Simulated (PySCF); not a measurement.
```yaml
atoms:
  - { symbol: C, position_ang: [-1.9406, -0.1736, 0.2456] }
  - { symbol: O, position_ang: [-0.8288, -0.3226, 1.1067] }
  - { symbol: C, position_ang: [0.3487, 0.2334, 0.7674] }
  - { symbol: Si, position_ang: [1.9407, -0.5969, 0.2482] }
  - { symbol: C, position_ang: [0.7454, 0.7566, -0.5387] }
  - { symbol: F, position_ang: [-0.0263, 0.6043, -1.6777] }
  - { symbol: H, position_ang: [-1.8261, -0.7881, -0.6519] }
  - { symbol: H, position_ang: [-2.8094, -0.5094, 0.8098] }
  - { symbol: H, position_ang: [-2.0744, 0.8692, -0.0539] }
  - { symbol: H, position_ang: [3.1345, -0.0358, 0.8472] }
  - { symbol: H, position_ang: [2.1563, -1.7883, -0.5607] }
  - { symbol: H, position_ang: [1.1814, 1.7504, -0.5681] }
```

Geometry: GFN2-xTB.

Method: PySCF, UKS B3LYP, pcH-1 on C F H O Si, non-relativistic, mean-field spin-orbit, GIAO.

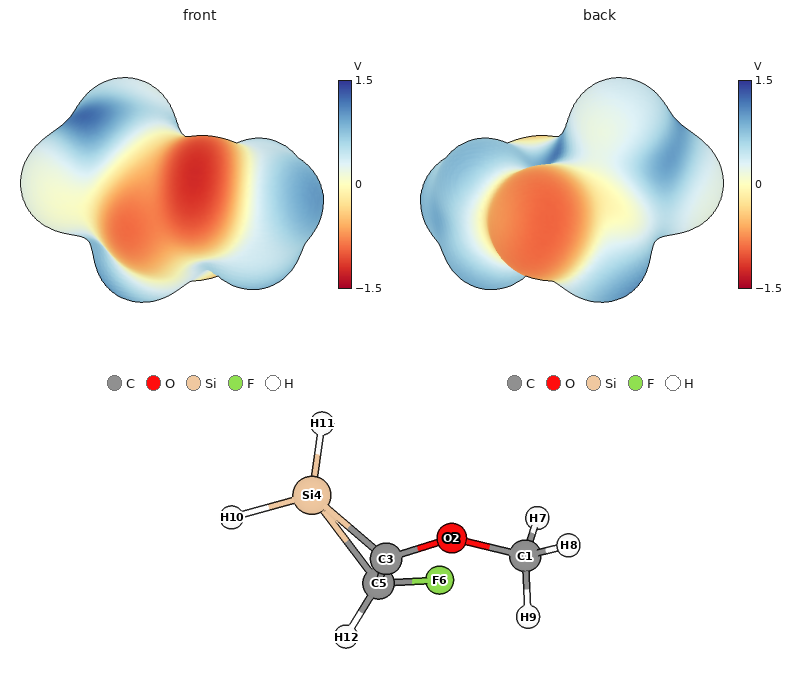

C$_{3}$H$_{6}$FOSi (SMILES CO[C]1[SiH2][C@H]1F) (doublet). The electrostatic potential painted on the density surface at 0.002 e/bohr³, seen from the front and from behind; red is negative and blue positive. The bare structure is drawn below in the same view.

Which sites attract a positive test charge, and which a negative one?

Answer. A positive charge is drawn to the negative regions and a negative charge to the positive ones. The most negative region (about −1.2 V, or −28 kcal/mol for a unit charge) lies over O2, the most positive (about +1.2 V, or +28 kcal/mol for a unit charge) over Si4. O2 is a likely acceptor of a hydrogen bond.

Time and hardware: the PySCF run behind this (12 atoms in its input) took 46 s of wall time on one thread of Arm Neoverse V1, with a peak memory of 0.77 GiB. The host was shared, so the time is rough.
